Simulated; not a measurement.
**Run report: Ta₈K₈O₂₄, single-point calculation**

Ta₈K₈O₂₄ (defect cell, 40 atoms in the cell), computed with DFT, HSE06, PAW, plane waves (unnamed code).

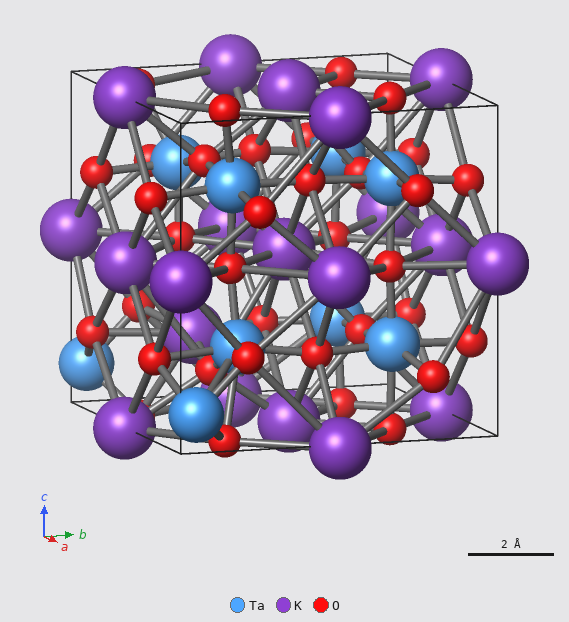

Figure 1. The structure (ball-and-stick view of the cell of the calculation, seen slightly off an axis).

### Key numbers

| quantity | value |
| --- | --- |
| outcome | converged |
| electrons treated | 320 |
| free energy | −105426.3198 eV |
| Fermi energy | 10.092 eV |
| largest force (length of the vector) | 0.661 eV/Å |
| hardware | 8 threads of Arm Neoverse-V1, 14 GiB of memory available, shared host |
| wall time | 88 s (CPU time 11 min) |
| peak memory | 2.1 GiB |

Spin–orbit coupling is left out, which matters for Ta. The k-point mesh is coarse for a cell of this size, so the results may not be converged.

### Input
```yaml
crystal:
  lattice:
    - [7.970878, 0.000000, 0.000000]
    - [0.000000, 7.970878, 0.000000]
    - [0.000000, 0.000000, 7.970878]
  atoms:
    - { symbol: Ta, position: [0.007084, 0.046171, 0.116686] }
    - { symbol: Ta, position: [0.258297, 0.248010, 0.751984] }
    - { symbol: Ta, position: [0.254426, 0.753022, 0.251042] }
    - { symbol: Ta, position: [0.254026, 0.754134, 0.754795] }
    - { symbol: Ta, position: [0.745393, 0.267673, 0.269390] }
    - { symbol: Ta, position: [0.761116, 0.245910, 0.761299] }
    - { symbol: Ta, position: [0.748636, 0.754769, 0.252104] }
    - { symbol: Ta, position: [0.752327, 0.751774, 0.753867] }
    - { symbol: K, position: [0.010924, 0.996702, 0.521978] }
    - { symbol: K, position: [0.998804, 0.503804, 0.989880] }
    - { symbol: K, position: [0.011850, 0.495843, 0.508203] }
    - { symbol: K, position: [0.499477, 0.995796, 0.999849] }
    - { symbol: K, position: [0.492572, 0.001889, 0.498687] }
    - { symbol: K, position: [0.502674, 0.513733, 0.993182] }
    - { symbol: K, position: [0.491973, 0.501703, 0.512455] }
    - { symbol: K, position: [0.279276, 0.286292, 0.238637] }
    - { symbol: O, position: [0.153301, 0.159905, 0.974255] }
    - { symbol: O, position: [0.274778, 0.246138, 0.528273] }
    - { symbol: O, position: [0.269587, 0.759439, 0.995546] }
    - { symbol: O, position: [0.243444, 0.746767, 0.497412] }
    - { symbol: O, position: [0.821381, 0.200944, 0.000094] }
    - { symbol: O, position: [0.713016, 0.255727, 0.504173] }
    - { symbol: O, position: [0.731512, 0.753027, 0.993143] }
    - { symbol: O, position: [0.765530, 0.740961, 0.490950] }
    - { symbol: O, position: [0.988993, 0.216314, 0.276988] }
    - { symbol: O, position: [0.992729, 0.252212, 0.716071] }
    - { symbol: O, position: [0.988042, 0.801224, 0.188515] }
    - { symbol: O, position: [0.000163, 0.747625, 0.755949] }
    - { symbol: O, position: [0.546327, 0.254180, 0.170158] }
    - { symbol: O, position: [0.501813, 0.246655, 0.795071] }
    - { symbol: O, position: [0.502135, 0.742902, 0.254707] }
    - { symbol: O, position: [0.503337, 0.739443, 0.731979] }
    - { symbol: O, position: [0.211868, 0.994378, 0.245074] }
    - { symbol: O, position: [0.264248, 0.988990, 0.737133] }
    - { symbol: O, position: [0.170886, 0.544948, 0.240667] }
    - { symbol: O, position: [0.249749, 0.492562, 0.773999] }
    - { symbol: O, position: [0.755961, 0.001333, 0.248845] }
    - { symbol: O, position: [0.744722, 0.994196, 0.733704] }
    - { symbol: O, position: [0.775358, 0.506825, 0.242394] }
    - { symbol: O, position: [0.748979, 0.491894, 0.762098] }
  symmetry: { detect: false }
kpoints:
  mp_grid: { grid: [1, 1, 1], shift: [0.25, 0.25, 0.25] }
hamiltonian:
  xc: hse06
scf:
  occupations: { method: fermi_dirac, width: 0.01 }
output:
  forces: true
  eigenvalues: true
  populations: true
  eigenstates: { kpoints: [[0.25, 0.25, 0.25]], e_range: [-6.0, 6.0], localisation: true }
```

Launch command:
```bash
dft run in.yaml --threads 8 --pin off --max-ram 13300MiB --runs-dir r --events-out ev --progress --plain
```

### Log
```
Pseudopotentials: kind: paw
Functional definition: HSE06
  parameter a = 0.25
  parameter omega = 0.11/bohr
  exchange = pbe_x - a*pbe_x_sr(omega) + a*exact_x_sr(omega)
  correlation = pbe_c
Crystal: 40 atoms, lattice volume = 506.429 Å³
Basis set: ecut = 420 eV, 9843 PW (Γ), exchange–correlation on 108×108×108 points (8 copies of the dense FFT grid, shifted against one another)
Bands: 200, of which v1, the nominal top of the filled ones, is band 160 counted from 1 (159 counted from 0)
Symmetry: 1 space group operations
k-points: 1
Non-local potential: Ta, projectors of the file, l = 0: 3, l = 1: 2, l = 2: 2, l = 3: 1
Non-local potential: K, projectors of the file, l = 0: 3, l = 1: 2, l = 2: 2
Non-local potential: O, projectors of the file, l = 0: 2, l = 1: 2, l = 2: 1
PAW form: soft (Blöchl's): semilocal exchange-correlation on the pseudo side does not see the compensation charge
PAW frozen core: Ta, regenerated for the run's functional, and the local potential with it (the file was generated under x = pbe(κ = 0.804, μ = 0.2195149727645171), c = pbe(β = 0.06672455060314922))
PAW frozen core: K, regenerated for the run's functional, and the local potential with it (the file was generated under x = pbe(κ = 0.804, μ = 0.2195149727645171), c = pbe(β = 0.06672455060314922))
PAW frozen core: O, regenerated for the run's functional, and the local potential with it (the file was generated under x = pbe(κ = 0.804, μ = 0.2195149727645171), c = pbe(β = 0.06672455060314922))
PAW one-centre angular grid: Ta, 590 points (default); XC on 64 Gauss nodes
PAW one-centre angular grid: K, 110 points (default); XC on 64 Gauss nodes
PAW one-centre angular grid: O, 110 points (default); XC on 96 Gauss nodes
Initial density: superposition of atomic densities (neutral atoms: chi_scale 0, normalization atom), corrected by the library's trained network
Initial wavefunctions: pseudopotential atomic-orbital guess
Functional: x = pbe(κ = 0.804, μ = 0.2195149727645171), c = pbe(β = 0.06672455060314922), warm-up for x = pbe(κ = 0.804, μ = 0.2195149727645171) + 0.25 (exact − pbe) at short range (hse, ω = 0.20786987370883472 Å⁻¹), c = pbe(β = 0.06672455060314922); HSE06 as pw.x's `hse` composes it (authors' and Libxc's form: `xc: wpbeh`)
SCF iter   1: F=—  HF=-105418.748925 eV  |F-HF|=—  |Δ(HF+E_count)|=         —  Δρ=5.14e-3  dr2=1.26e-1  ethr=1.77e-3  ⟨swp⟩=17.0  Hψ=948  notcnv=0
preconditioner: auto → none  [insulator: Δε(μ)=3.256 eV  Ē_g=13.148 eV  σ=0.010 eV  W_gap=1.00  n_scr=146 (ndim 8)  ℏωp=25.6 eV  f_vac=0.021  D(μ)=0.00/eV (n_scr^D=0)]
SCF iter   2: F=—  HF=-105418.746016 eV  |F-HF|=—  |Δ(HF+E_count)|=   2.91e-3  Δρ=4.38e-3  dr2=9.46e-2  ethr=3.92e-5  ⟨swp⟩=8.0  Hψ=662  notcnv=0  defer=1
iter 3 solved again at ethr=1.95e-6 eV; its pass at ethr=2.96e-5 eV (dr2=6.23e-3 eV) is discarded
SCF iter   3: F=—  HF=-105418.727788 eV  |F-HF|=—  |Δ(HF+E_count)|=   1.82e-2  Δρ=1.48e-3  dr2=6.29e-3  ethr=1.95e-6  ⟨swp⟩=4.0  Hψ=936  notcnv=0  defer=2
SCF iter   4: F=—  HF=-105418.728532 eV  |F-HF|=—  |Δ(HF+E_count)|=   7.44e-4  Δρ=7.73e-4  dr2=2.62e-3  ethr=1.95e-6  ⟨swp⟩=7.0  Hψ=539  notcnv=0  defer=1
SCF iter   5: F=-105418.728379 eV  HF=-105418.728312 eV  |F-HF|=6.67e-5  |Δ(HF+E_count)|=   2.20e-4  Δρ=2.30e-4  dr2=1.11e-4  ethr=8.17e-7  ⟨swp⟩=7.0  Hψ=454  notcnv=0  defer=1
SCF 1 stopped early in 5 iterations: F = -105418.728379 eV  dr2 = 1.11e-4
  greatest PAW one-centre occupation: 0.998 electrons in one spin orbital (limit 2), on the Ta atom at site 0 (counted from 0), in its partial waves of l = 0
Initial density: handed on by an earlier stage of this run
Initial wavefunctions: those handed on with the density
Functional: x = pbe(κ = 0.804, μ = 0.2195149727645171) + 0.25 (exact − pbe) at short range (hse, ω = 0.20786987370883472 Å⁻¹), c = pbe(β = 0.06672455060314922); HSE06 as pw.x's `hse` composes it (authors' and Libxc's form: `xc: wpbeh`)
Exchange kernel: α = 0.2500, screened, ω = 0.2079 Å⁻¹, Wigner–Seitz truncation, v(0) = 776.2498 eV·Å³, q-mesh 1×1×1, nearest image of the exchange supercell L = 7.97 Å, pair-density grid 40×40×40, without the augmentation charges, whose exchange is taken in its separable form (sized by the pseudopotential files, 54×54×54 at the most)
Frozen-core exchange: fock
SCF iter   1: F=—  HF=-105426.597483 eV  |F-HF|=—  |Δ(HF+E_count)|=         —  Δρ=1.24e-2  dr2=1.33e0  ethr=3.46e-7  ⟨swp⟩=11.0  Hψ=1165  notcnv=0
preconditioner: auto → none  [insulator: Δε(μ)=4.967 eV  Ē_g=15.456 eV  σ=0.010 eV  W_gap=1.00  n_scr=146 (ndim 8)  ℏωp=25.6 eV  f_vac=0.021  D(μ)=0.00/eV (n_scr^D=0)]
SCF iter   2: F=—  HF=-105426.328092 eV  |F-HF|=—  |Δ(HF+E_count)|=   2.69e-1  Δρ=1.11e-2  dr2=6.06e-1  ethr=3.46e-7  ⟨swp⟩=7.0  Hψ=999  notcnv=0
SCF iter   3: F=—  HF=-105426.203613 eV  |F-HF|=—  |Δ(HF+E_count)|=   1.24e-1  Δρ=2.92e-3  dr2=4.61e-2  ethr=3.46e-7  ⟨swp⟩=5.0  Hψ=878  notcnv=0
SCF iter   4: F=—  HF=-105426.327772 eV  |F-HF|=—  |Δ(HF+E_count)|=   1.24e-1  Δρ=2.22e-3  dr2=2.82e-2  ethr=3.46e-7  ⟨swp⟩=5.0  Hψ=793  notcnv=0
SCF iter   5: F=—  HF=-105426.319868 eV  |F-HF|=—  |Δ(HF+E_count)|=   7.90e-3  Δρ=5.88e-4  dr2=1.45e-3  ethr=3.46e-7  ⟨swp⟩=5.0  Hψ=677  notcnv=0
SCF iter   6: F=—  HF=-105426.321239 eV  |F-HF|=—  |Δ(HF+E_count)|=   1.37e-3  Δρ=4.43e-4  dr2=7.68e-4  ethr=3.46e-7  ⟨swp⟩=5.0  Hψ=541  notcnv=0
SCF iter   7: F=—  HF=-105426.321063 eV  |F-HF|=—  |Δ(HF+E_count)|=   1.76e-4  Δρ=1.13e-4  dr2=6.62e-5  ethr=2.33e-7  ⟨swp⟩=3.0  Hψ=374  notcnv=0
SCF iter   8: F=-105426.321021 eV  HF=-105426.321060 eV  |F-HF|=3.98e-5  |Δ(HF+E_count)|=   2.93e-6  Δρ=3.97e-5  dr2=3.12e-5  ethr=1.35e-8  ⟨swp⟩=3.0  Hψ=438  notcnv=0
SCF 2 stopped early in 8 iterations: F = -105426.321021 eV  dr2 = 3.12e-5
  Residual-converged pass: ⟨swp⟩=4.0  Hψ=591  notcnv=0  max |occ|·‖R‖ = 4.9e-6 eV (tolerance 6.7e-6 eV)  dr2=3.10e-5  dr2_onsite=3.82e-7  max |Δocc| = 0.0e0
  greatest PAW one-centre occupation: 0.997 electrons in one spin orbital (limit 2), on the Ta atom at site 0 (counted from 0), in its partial waves of l = 0
hybrid outer 1: dexx = +1.388e-1 eV, tail = 1.30e-4 eV
SCF iter   1: F=—  HF=-105426.319820 eV  |F-HF|=—  |Δ(HF+E_count)|=         —  Δρ=8.72e-5  dr2=4.21e-5  ethr=2.03e-7  ⟨swp⟩=8.0  Hψ=554  notcnv=0
preconditioner: auto → none  [insulator: Δε(μ)=4.606 eV  Ē_g=15.244 eV  σ=0.010 eV  W_gap=1.00  n_scr=146 (ndim 8)  ℏωp=25.6 eV  f_vac=0.024  D(μ)=0.00/eV (n_scr^D=0)]
SCF iter   2: F=—  HF=-105426.319811 eV  |F-HF|=—  |Δ(HF+E_count)|=   9.15e-6  Δρ=2.19e-5  dr2=1.74e-6  ethr=1.23e-8  ⟨swp⟩=3.0  Hψ=426  notcnv=0
SCF iter   3: F=—  HF=-105426.319813 eV  |F-HF|=—  |Δ(HF+E_count)|=   1.41e-6  Δρ=1.48e-5  dr2=8.64e-7  ethr=4.60e-10  ⟨swp⟩=7.0  Hψ=506  notcnv=0
SCF iter   4: F=—  HF=-105426.319812 eV  |F-HF|=—  |Δ(HF+E_count)|=   1.48e-7  Δρ=4.39e-6  dr2=7.62e-8  ethr=2.47e-10  ⟨swp⟩=3.0  Hψ=412  notcnv=0
SCF iter   5: F=—  HF=-105426.319813 eV  |F-HF|=—  |Δ(HF+E_count)|=   9.40e-8  Δρ=4.35e-6  dr2=9.01e-8  ethr=1.85e-11  ⟨swp⟩=8.0  Hψ=549  notcnv=0
SCF iter   6: F=-105426.319813 eV  HF=-105426.319813 eV  |F-HF|=1.31e-10  |Δ(HF+E_count)|=   1.84e-8  Δρ=5.66e-7  dr2=1.05e-9  ethr=1.85e-11  ⟨swp⟩=3.0  Hψ=435  notcnv=0
SCF 3 converged in 6 iterations: F = -105426.319813 eV  dr2 = 1.05e-9
  Residual-converged pass: ⟨swp⟩=3.0  Hψ=431  notcnv=0  max |occ|·‖R‖ = 1.7e-6 eV (tolerance 2.0e-6 eV)  dr2=1.07e-9  dr2_onsite=5.14e-11  max |Δocc| = 0.0e0
```

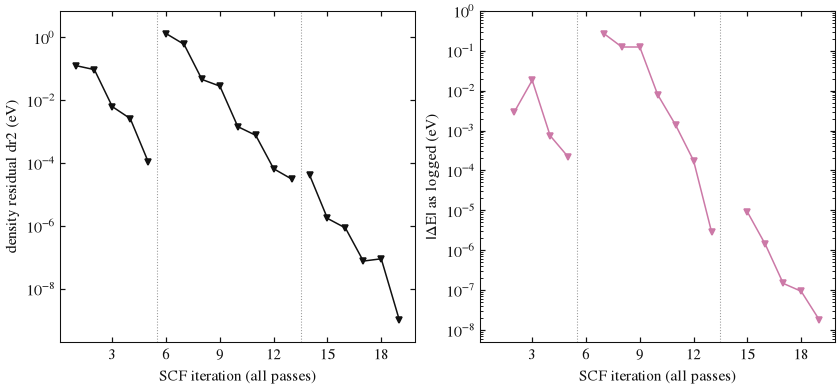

Figure 2. Convergence of the self-consistent field: density residual dr2 and size of the energy change against the SCF iteration. The run starts with a semilocal functional; after that each stretch between dotted lines is one SCF of the hybrid functional between two exact rebuilds of the exchange operator by the outer loop. Early passes are stopped at a loose threshold. The passes take 5, 8 and 6 iterations.

```
hybrid outer 2: dexx = +1.892e-6 eV, tail = 1.46e-8 eV, Δε = 2.88e-3 eV (about 3.49e-5 eV left of the loop's levels), ΔF = 1.04e-2 eV/Å (tail 5.99e-4)
NSCF: frozen V_eff on 1 k-points
hybrid SCF converged: 2 outer / 14 inner (+5 warm-up), last move |dexx| = 1.89e-6 eV, tail = 1.46e-8 eV
Stability not checked: this state was not tested for a lower state beside it, because the functional holds exact exchange (a hybrid, or Hartree-Fock), whose exchange loop this test does not read (fock_operator; see scf.lower_state_search)
Free energy (F): -105426.319813 eV
Harris-Foulkes:  -105426.319813 eV  (|F-HF|=1.31e-10)
Internal energy: -105426.319813 eV  (E = F + TS)
E sigma→0 (E₀):  -105426.319813 eV
Fermi energy:    10.091536 eV
--- Per-component energies (eV) ---
  E_band       = -2629.027037
  E_kinetic    = 9208.610393
  E_local      = -18432.879486  (includes V_loc(G=0)·N_el)
  E_nonlocal   = 1361.787729
  E_hartree    = 6553.554061
  E_xc         = -3688.726667
  E_vxc        = -4153.488407  (∫ρ·V_xc dr)
  E_exx        = -951.401707  (= α·E_x^exact, valence–valence)
  E_paw        = -77208.886702  (= ΣΔE_a)
  E_vpaw       = -1817.422439  (= ΣTr[D̂ρ^β])
  E_aug_tail   = 0.059666  (compensation charges beyond the density's cutoff)
  E_ewald      = -22239.844357
  E_core_change = -28.592743  (= ΣΔE_core)
  E_smearing   = -0.000000  (= −TS)
  E_closure    = 0.000000  (closes the sum)
  Σ components = -105426.319813   (vs F -105426.319813, Δ=1.46e-11)
--- Forces (eV/Å), atoms counted from 1 ---
  atom   1  Ta     0.35621841     0.34001713     0.07655745
  atom   2  Ta     0.00731045    -0.06308374    -0.52105383
  atom   3  Ta    -0.22648045    -0.39428151     0.00137658
  atom   4  Ta     0.02682346     0.18440714     0.05462462
  atom   5  Ta    -0.40794714     0.00849566    -0.11196046
  atom   6  Ta     0.18866751     0.02622417    -0.10907749
  atom   7  Ta    -0.08161443    -0.12613080     0.09444438
  atom   8  Ta    -0.03358592     0.04583129     0.08139144
  atom   9  K      0.00900091     0.01863940    -0.01588296
  atom  10  K      0.01984257    -0.02334406     0.01777198
  atom  11  K      0.00416179    -0.02452447    -0.01051305
  atom  12  K     -0.02669999     0.01702974     0.02018835
  atom  13  K     -0.01276798     0.01862483    -0.03275152
  atom  14  K     -0.03572089    -0.02433951     0.03059217
  atom  15  K     -0.01900290    -0.03010281    -0.03678257
  atom  16  K      0.02798165     0.01213222     0.00259276
  atom  17  O     -0.14599086    -0.12170985     0.16887950
  atom  18  O     -0.03000196     0.04495012     0.64446973
  atom  19  O     -0.03769208     0.01746618    -0.13853883
  atom  20  O      0.03172308     0.00431662    -0.00297015
  atom  21  O      0.01653970    -0.03898026    -0.00273905
  atom  22  O      0.06306103     0.02119842    -0.10731825
  atom  23  O      0.06955827     0.04219033    -0.08358537
  atom  24  O     -0.01262674     0.04443061    -0.18577603
  atom  25  O     -0.25946122    -0.20654039    -0.25470651
  atom  26  O     -0.31018482     0.00870161     0.06206995
  atom  27  O     -0.11109062     0.19930022     0.01086020
  atom  28  O     -0.07039326     0.02732382     0.01929376
  atom  29  O      0.55295212     0.06825087     0.34048164
  atom  30  O     -0.00643536     0.01395229    -0.04156800
  atom  31  O      0.06778596     0.03550781     0.00551174
  atom  32  O      0.06051389     0.02616371     0.04871256
  atom  33  O     -0.12949124    -0.24999686    -0.12305138
  atom  34  O      0.00027986    -0.26681729     0.02406826
  atom  35  O      0.30285188     0.58568140     0.04692604
  atom  36  O      0.01774505    -0.03441426    -0.01413820
  atom  37  O      0.14205641    -0.11585580    -0.05847035
  atom  38  O      0.02803800    -0.08501120     0.07149577
  atom  39  O     -0.05756670     0.04295022     0.03718395
  atom  40  O      0.02159490    -0.04864667    -0.00857952
  max |Σ_I F_I| component: 4.77e-5 eV/Å
--- Band table (eV) ---
  k-point 0: bands = ["-63.2560", "-63.2112", "-62.9056", "-62.8680", "-62.5818", "-62.3990", "-62.1868", "-62.1453", "-28.7127", "-28.5580", "-28.4530", "-28.4146", "-28.3819", "-28.3430", "-28.1010", "-28.0909", "-28.0551", "-28.0505", "-28.0164", "-27.9970", "-27.8575", "-27.8036", "-27.7846", "-27.7532", "-27.7323", "-27.7062", "-27.6161", "-27.5621", "-27.4937", "-27.4329", "-27.3680", "-27.3368", "-21.7951", "-21.5369", "-21.4766", "-21.3304", "-21.2769", "-21.2459", "-21.2388", "-20.3874",
      "-11.9621", "-11.4176", "-11.2825", "-11.1401", "-11.0598", "-10.9365", "-10.8222", "-10.7353", "-10.6889", "-10.6019", "-10.5172", "-10.4799", "-10.3471", "-10.2922", "-10.2637", "-10.1080", "-9.9384", "-9.8627", "-9.7449", "-9.6954", "-9.6578", "-9.6202", "-9.3377", "-9.2510", "-4.1136", "-4.0495", "-4.0007", "-3.8697", "-3.8056", "-3.7904", "-3.7445", "-3.7312", "-3.6869", "-3.6640", "-3.6151", "-3.5981", "-3.5622", "-3.5434", "-3.5202", "-3.4864",
      "-3.4787", "-3.4539", "-3.4371", "-3.4159", "-3.3589", "-2.7996", "-2.6192", "-2.5913", "1.6405", "1.8840", "2.1239", "2.2460", "2.4222", "2.5116", "2.5443", "2.6365", "2.6914", "2.7790", "2.8637", "2.9640", "3.0863", "3.1795", "3.2314", "3.3880", "3.4936", "3.6988", "3.7364", "3.8416", "3.8997", "4.1789", "4.2895", "4.3098", "4.3659", "4.4655", "4.5819", "4.5997", "4.6801", "4.7318", "4.7966", "4.9045",
      "4.9244", "4.9531", "5.0423", "5.0953", "5.1685", "5.2097", "5.2646", "5.3554", "5.3978", "5.5238", "5.6034", "5.7658", "5.8566", "5.9893", "6.0379", "6.0815", "6.1651", "6.2362", "6.2816", "6.3535", "6.4058", "6.4300", "6.5312", "6.5718", "6.6302", "6.6713", "6.7073", "6.7553", "6.8246", "6.9060", "6.9591", "7.0442", "7.1343", "7.1959", "7.2597", "7.3002", "7.3817", "7.5083", "7.5706", "7.7883",
      "12.3948", "12.4623", "12.5809", "12.6791", "12.9551", "13.2456", "13.4064", "13.4644", "13.7884", "13.8646", "14.0676", "14.1885", "14.3422", "14.4052", "14.4383", "14.7230", "14.8149", "14.9840", "15.0808", "15.1655", "15.2744", "15.4512", "15.5111", "15.6705", "15.8813", "16.4453", "16.6271", "17.0049", "17.0873", "17.2627", "17.3604", "17.5527", "17.7228", "17.8453", "17.8731", "17.9719", "18.1983", "18.2721", "18.4635", "18.5426"]
--- Löwdin populations: 40 sites ---
  site symbol       q [e]
     0     Ta     11.1342
     1     Ta     11.2271
     2     Ta     11.2467
     3     Ta     11.1833
     4     Ta     11.2536
     5     Ta     11.1589
     6     Ta     11.1620
     7     Ta     11.1662
     8      K      8.2051
     9      K      8.2039
    10      K      8.1905
    11      K      8.2033
    12      K      8.1883
    13      K      8.1884
    14      K      8.1810
    15      K      8.1631
    16      O      6.7419
    17      O      6.7947
    18      O      6.8055
    19      O      6.8494
    20      O      6.8046
    21      O      6.7950
    22      O      6.8004
    23      O      6.8001
    24      O      6.7105
    25      O      6.7852
    26      O      6.7717
    27      O      6.8188
    28      O      6.8060
    29      O      6.8476
    30      O      6.8052
    31      O      6.8293
    32      O      6.7870
    33      O      6.7767
    34      O      6.8251
    35      O      6.8623
    36      O      6.8093
    37      O      6.7951
    38      O      6.7882
    39      O      6.8317
  spilling = 0.005323 (of n_electrons = 320.000000)
```

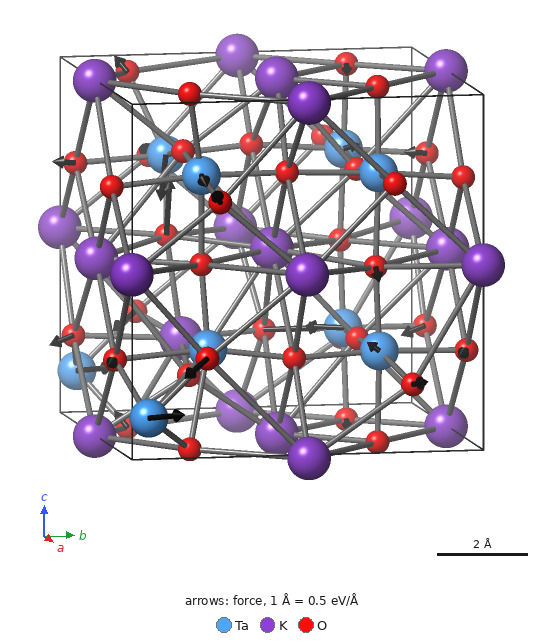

Figure 3. Forces on the atoms as black arrows (ball-and-stick view of the cell of the calculation, seen slightly off an axis); the smallest are left out. The largest act on O35 (0.66 eV/Å); O29 (0.65 eV/Å); O18 (0.65 eV/Å); Ta2 (0.52 eV/Å), among others. Atoms are counted from 1 in the order of the input and aren't labelled in the picture. 
